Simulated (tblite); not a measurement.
## Geometry relaxation of C6H13OP (part 1 of 2)

- system: C6H13OP
- method: GFN2-xTB geometry optimisation, gas phase (tblite 0.8.0)

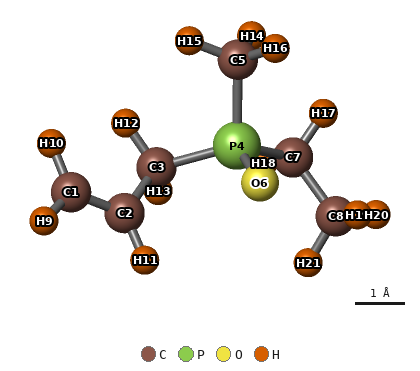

*The structure as given in the input (ball-and-stick view, seen at a tilt; atoms are numbered from 1 in the order of the input).*

Key numbers

- outcome: converged
- total energy: −709.7476 eV
- hardware: 1 CPU thread, shared host
- wall time: 1 s
- peak memory: 0.18 GiB

Input
```
{"job": {"kind": "relax", "xc": "GFN2-xTB", "basis": "xTB"}, "charge": 0, "multiplicity": 1}
C     -3.259900    -0.861400    -0.137200
C     -1.991000    -1.142000    -0.415800
C     -1.101200     0.016200    -0.707600
P      0.266700     0.195600     0.421500
C      0.054900     1.762600     1.308800
O      0.326500    -0.956300     1.437300
C      1.852200     0.341300    -0.471700
C      2.670700    -0.934200    -0.351200
H     -3.997900    -1.617900     0.100800
H     -3.628400     0.185400    -0.142600
H     -1.611600    -2.152500    -0.405800
H     -1.732400     0.938000    -0.692500
H     -0.698800    -0.124800    -1.714500
H      0.631400     2.528600     0.707000
H     -1.006500     2.102100     1.329600
H      0.501500     1.695400     2.316600
H      2.415800     1.198700    -0.043600
H      1.604500     0.569900    -1.542700
H      2.732000    -1.261100     0.711500
H      3.711200    -0.709100    -0.708100
H      2.251100    -1.757300    -1.000300
```

The first line tells a small driver script what to run in tblite; the rest is the geometry in Å.

Run as:
```bash
OMP_NUM_THREADS=1 python <driver script> task.json out
```

Output
```
step      E/eV     max force
  0    -708.99786    5.230
  1    -709.29796    3.405
  2    -709.40435    0.573
  3    -709.43441    0.518
  4    -709.46460    0.268
  5    -709.47498    0.254
  6    -709.48541    0.225
  7    -709.49124    0.248
  8    -709.49912    0.236
  9    -709.50877    0.195
 10    -709.51542    0.181
 11    -709.52162    0.192
 12    -709.52778    0.236
 13    -709.53314    0.164
 14    -709.53687    0.122
 15    -709.53981    0.111
 16    -709.54285    0.184
 17    -709.54588    0.177
 18    -709.54834    0.098
 19    -709.55020    0.095
 20    -709.55193    0.115
 21    -709.55412    0.166
 22    -709.55718    0.164
 23    -709.56122    0.138
 24    -709.56596    0.161
 25    -709.57075    0.161
 26    -709.57518    0.170
 27    -709.57920    0.158
 28    -709.58312    0.157
 29    -709.58753    0.157
 30    -709.59269    0.207
 31    -709.59835    0.195
 32    -709.60367    0.192
 33    -709.60793    0.154
 34    -709.61077    0.122
 35    -709.61160    0.210
 36    -709.61431    0.136
 37    -709.61600    0.083
 38    -709.61878    0.086
 39    -709.62064    0.100
 40    -709.62259    0.097
 41    -709.62404    0.074
 42    -709.62592    0.079
 43    -709.62854    0.133
 44    -709.63175    0.130
 45    -709.63484    0.127
 46    -709.63779    0.136
 47    -709.64139    0.146
 48    -709.64665    0.154
 49    -709.65210    0.127
 50    -709.65457    0.115
 51    -709.65646    0.100
 52    -709.65800    0.095
 53    -709.65979    0.077
 54    -709.66133    0.088
 55    -709.66271    0.102
 56    -709.66394    0.079
 57    -709.66554    0.076
 58    -709.66705    0.088
 59    -709.66868    0.102
 60    -709.67001    0.082
 61    -709.67118    0.073
 62    -709.67212    0.067
 63    -709.67305    0.086
 64    -709.67408    0.113
 65    -709.67526    0.102
 66    -709.67650    0.076
 67    -709.67774    0.085
 68    -709.67888    0.101
 69    -709.68020    0.086
 70    -709.68149    0.069
 71    -709.68265    0.065
 72    -709.68357    0.079
 73    -709.68490    0.085
 74    -709.68657    0.095
 75    -709.68850    0.099
 76    -709.69061    0.112
 77    -709.69290    0.114
 78    -709.69540    0.125
 79    -709.69796    0.117
 80    -709.70078    0.110
 81    -709.70250    0.103
 82    -709.70420    0.103
 83    -709.70583    0.119
 84    -709.70787    0.091
 85    -709.71002    0.129
 86    -709.71232    0.092
 87    -709.71398    0.090
 88    -709.71568    0.067
 89    -709.71698    0.103
 90    -709.71828    0.078
 91    -709.71980    0.077
 92    -709.72220    0.093
 93    -709.72406    0.107
 94    -709.72479    0.149
 95    -709.72625    0.087
 96    -709.72700    0.084
 97    -709.72799    0.078
 98    -709.72900    0.062
 99    -709.72989    0.061
100    -709.73067    0.054
101    -709.73121    0.057
102    -709.73174    0.052
103    -709.73243    0.064
104    -709.73324    0.084
105    -709.73373    0.047
106    -709.73406    0.045
107    -709.73437    0.038
108    -709.73486    0.039
109    -709.73539    0.052
110    -709.73590    0.064
111    -709.73633    0.049
112    -709.73679    0.048
113    -709.73724    0.043
114    -709.73760    0.038
115    -709.73784    0.038
116    -709.73806    0.038
117    -709.73833    0.034
118    -709.73859    0.037
119    -709.73876    0.035
120    -709.73888    0.031
121    -709.73905    0.034
122    -709.73932    0.039
123    -709.73967    0.044
124    -709.74002    0.047
125    -709.74033    0.040
126    -709.74062    0.044
127    -709.74093    0.047
128    -709.74125    0.039
129    -709.74155    0.040
130    -709.74185    0.041
131    -709.74218    0.042
132    -709.74248    0.043
133    -709.74274    0.039
134    -709.74297    0.035
135    -709.74319    0.035
136    -709.74341    0.032
137    -709.74357    0.025
138    -709.74369    0.024
139    -709.74381    0.021
140    -709.74395    0.024
141    -709.74410    0.030
142    -709.74425    0.033
143    -709.74440    0.035
144    -709.74460    0.038
145    -709.74486    0.040
146    -709.74515    0.040
147    -709.74544    0.052
148    -709.74576    0.039
149    -709.74615    0.044
150    -709.74650    0.038
151    -709.74685    0.042
152    -709.74706    0.035
153    -709.74721    0.027
154    -709.74729    0.018
155    -709.74737    0.016
156    -709.74744    0.017
157    -709.74751    0.015
158    -709.74755    0.011
159    -709.74758    0.015
160    -709.74760    0.007
```

Trajectory as extended XYZ (Å, eV, eV/Å), 11 of the 161 frames kept, from step=0 to step=160
```
21
Properties=species:S:1:pos:R:3:forces:R:3 step=0 energy=-708.99786
C    -3.2599   -0.8614   -0.1372   -0.1880   0.1320   0.0250
C    -1.9910   -1.1420   -0.4158   -0.9980   0.6010   0.5010
C    -1.1012    0.0162   -0.7076   -0.9780   0.2520  -1.3980
P     0.2667    0.1956    0.4215    0.8090  -3.1000   4.1340
C     0.0549    1.7626    1.3088    0.2000   1.7030  -0.5960
O     0.3265   -0.9563    1.4373   -0.1690   2.1300  -2.0940
C     1.8522    0.3413   -0.4717    0.1830   0.4850  -0.9040
C     2.6707   -0.9342   -0.3512    0.7100  -0.4200  -0.4690
H    -3.9979   -1.6179    0.1008    0.1760   0.1380  -0.0830
H    -3.6284    0.1854   -0.1426    0.2550  -0.9410   0.0410
H    -1.6116   -2.1525   -0.4058    0.1160   0.1880  -0.0150
H    -1.7324    0.9380   -0.6925    0.5680  -0.4790  -0.1390
H    -0.6988   -0.1248   -1.7145    0.0690   0.1650  -0.1740
H     0.6314    2.5286    0.7070   -0.6190  -0.4890   0.7530
H    -1.0065    2.1021    1.3296    0.7730  -0.3860   0.2440
H     0.5015    1.6954    2.3166   -0.4060  -0.0560  -0.5670
H     2.4158    1.1987   -0.0436   -0.2980  -0.4520  -0.2540
H     1.6045    0.5699   -1.5427    0.4450  -0.0730   0.7170
H     2.7320   -1.2611    0.7115   -0.2240   0.1510  -0.8910
H     3.7112   -0.7091   -0.7081   -0.8240  -0.3760   0.2830
H     2.2511   -1.7573   -1.0003    0.3980   0.8280   0.8860
21
Properties=species:S:1:pos:R:3:forces:R:3 step=16 energy=-709.54285
C    -3.3168   -0.8696   -0.1131   -0.0200   0.0320   0.0480
C    -2.0399   -1.0401   -0.4024   -0.0210  -0.0620  -0.0100
C    -1.0828    0.0412   -0.7713   -0.0630  -0.0460   0.0080
P     0.2841    0.1578    0.4879    0.0560  -0.0240   0.0590
C     0.0612    1.7966    1.2939   -0.0270   0.0050   0.0140
O     0.3046   -0.9436    1.4573   -0.0180  -0.0520  -0.0110
C     1.8634    0.3357   -0.4693    0.1700  -0.0670  -0.0230
C     2.6914   -0.9385   -0.3840    0.0110  -0.0610   0.0090
H    -3.9554   -1.6999    0.1429    0.0590   0.0480  -0.0170
H    -3.7869    0.1012   -0.1122    0.0370   0.0240  -0.0170
H    -1.6195   -2.0364   -0.3873    0.0610   0.0200   0.0370
H    -1.5771    1.0108   -0.8272   -0.0510   0.0100  -0.0800
H    -0.6347   -0.1876   -1.7411    0.0190   0.0090  -0.0200
H     0.5380    2.5954    0.7318   -0.0760  -0.0030  -0.0070
H    -1.0032    2.0005    1.3926    0.0220   0.0140   0.0850
H     0.5068    1.7238    2.2859   -0.0340   0.0210  -0.0720
H     2.4186    1.1620   -0.0206    0.0170   0.0120   0.0210
H     1.6483    0.5974   -1.5058    0.0110   0.0400  -0.0030
H     2.7357   -1.2698    0.6518   -0.0230  -0.0050  -0.0100
H     3.7098   -0.7811   -0.7396   -0.0740   0.0620  -0.0190
H     2.2457   -1.7391   -0.9706   -0.0540   0.0210   0.0080
21
Properties=species:S:1:pos:R:3:forces:R:3 step=32 energy=-709.60367
C    -3.2520   -0.8195   -0.0850    0.0010   0.0360  -0.0550
C    -1.9838   -1.0252   -0.3844    0.0230  -0.0310   0.0150
C    -1.0319    0.0223   -0.8520   -0.0270  -0.0420   0.0020
P     0.2822    0.1705    0.4591   -0.1350   0.0490   0.1280
C    -0.0248    1.7804    1.2982    0.0000   0.0800   0.0240
O     0.2578   -0.9553    1.3987    0.1150  -0.0530   0.0770
C     1.9081    0.3680   -0.4105   -0.0750   0.0340   0.0580
C     2.6372   -0.9644   -0.4175   -0.0020  -0.0150  -0.0150
H    -3.8869   -1.6163    0.2684    0.0270   0.1120  -0.0200
H    -3.7004    0.1546   -0.2037   -0.0800  -0.0340   0.0350
H    -1.5424   -2.0017   -0.2446   -0.0020  -0.0190  -0.0260
H    -1.5299    0.9809   -1.0065    0.0440  -0.0220  -0.0050
H    -0.5572   -0.2902   -1.7863    0.0090   0.0020   0.0140
H     0.2005    2.6308    0.6571   -0.0840  -0.0640   0.0200
H    -1.0656    1.8204    1.6303    0.1420  -0.0460  -0.0970
H     0.6158    1.8125    2.1820   -0.0450  -0.0400  -0.0940
H     2.4753    1.1133    0.1497    0.0790   0.0120  -0.0010
H     1.7451    0.7474   -1.4201    0.0400   0.0080   0.0020
H     2.7359   -1.3340    0.5996   -0.0360   0.0060   0.0420
H     3.6295   -0.8722   -0.8502    0.0500   0.0470  -0.0540
H     2.0785   -1.7054   -0.9828   -0.0470  -0.0200  -0.0490
21
Properties=species:S:1:pos:R:3:forces:R:3 step=48 energy=-709.64665
C    -3.2237   -0.7400   -0.0924    0.0430   0.0010  -0.0580
C    -1.9668   -1.0444   -0.3604    0.0480   0.0900   0.0360
C    -0.9463   -0.0707   -0.8412    0.1080   0.0360   0.0240
P     0.3188    0.1587    0.5133   -0.0400   0.0010  -0.0450
C    -0.1163    1.7683    1.2839    0.0420  -0.0460  -0.0610
O     0.3725   -0.9436    1.4800   -0.0660  -0.0050   0.0430
C     1.9441    0.4125   -0.3398   -0.1170   0.0790   0.0480
C     2.5776   -0.9569   -0.4937    0.0100  -0.0110  -0.0110
H    -3.9127   -1.4736    0.2878   -0.0210   0.0090  -0.0060
H    -3.6188    0.2495   -0.2610    0.0010  -0.0010   0.0220
H    -1.5927   -2.0425   -0.1739   -0.0040   0.0360  -0.0150
H    -1.3822    0.9025   -1.0823   -0.0190  -0.1140   0.0060
H    -0.4218   -0.4463   -1.7261   -0.0580  -0.0640   0.0600
H    -0.1312    2.5735    0.5507   -0.0500  -0.0520   0.1360
H    -1.0880    1.6531    1.7671    0.0820   0.0610  -0.0920
H     0.6341    1.9671    2.0478   -0.0480   0.0410   0.0040
H     2.5612    1.0491    0.2976    0.0030   0.0180   0.0090
H     1.8077    0.9123   -1.3002   -0.0020  -0.0130   0.0260
H     2.6965   -1.4090    0.4862    0.0030  -0.0240   0.0650
H     3.5505   -0.8941   -0.9704    0.0690  -0.0050  -0.0920
H     1.9288   -1.6085   -1.0735    0.0160  -0.0340  -0.1010
21
Properties=species:S:1:pos:R:3:forces:R:3 step=64 energy=-709.67408
C    -3.1966   -0.6584   -0.1070   -0.0070   0.0440   0.0170
C    -1.9529   -1.0519   -0.3014   -0.0150  -0.0170  -0.0190
C    -0.8612   -0.1757   -0.8018    0.0360   0.0100  -0.0200
P     0.3374    0.1464    0.5810   -0.0040   0.0080   0.0320
C    -0.1831    1.7661    1.2722   -0.0200  -0.0130  -0.0090
O     0.3867   -0.9096    1.5985    0.0220  -0.0360  -0.0140
C     1.9554    0.4202   -0.2680   -0.0410   0.0370   0.0290
C     2.5539   -0.9376   -0.5994    0.0030   0.0350   0.0020
H    -3.9593   -1.3259    0.2495   -0.0160  -0.0300   0.0570
H    -3.5021    0.3550   -0.3010   -0.0610   0.0780  -0.0550
H    -1.6595   -2.0663   -0.0781    0.0300  -0.0530   0.0200
H    -1.2411    0.7733   -1.1813   -0.0200  -0.0080   0.0160
H    -0.3157   -0.6791   -1.6035    0.0180  -0.0310  -0.0030
H    -0.3446    2.5201    0.5075    0.0270  -0.0150   0.0180
H    -1.1062    1.5803    1.8199   -0.0130   0.0340  -0.0270
H     0.5724    2.1062    1.9778    0.0090  -0.0270  -0.0040
H     2.6066    0.9639    0.4201   -0.0070   0.0050   0.0070
H     1.8071    1.0293   -1.1609    0.0300  -0.0130   0.0020
H     2.6908   -1.5072    0.3177   -0.0280   0.0060  -0.0130
H     3.5166   -0.8301   -1.0937    0.0250  -0.0070  -0.0230
H     1.8864   -1.5021   -1.2487    0.0330  -0.0080  -0.0110
```

Hardware used: one thread of Arm Neoverse V2. The machine was shared with other jobs.
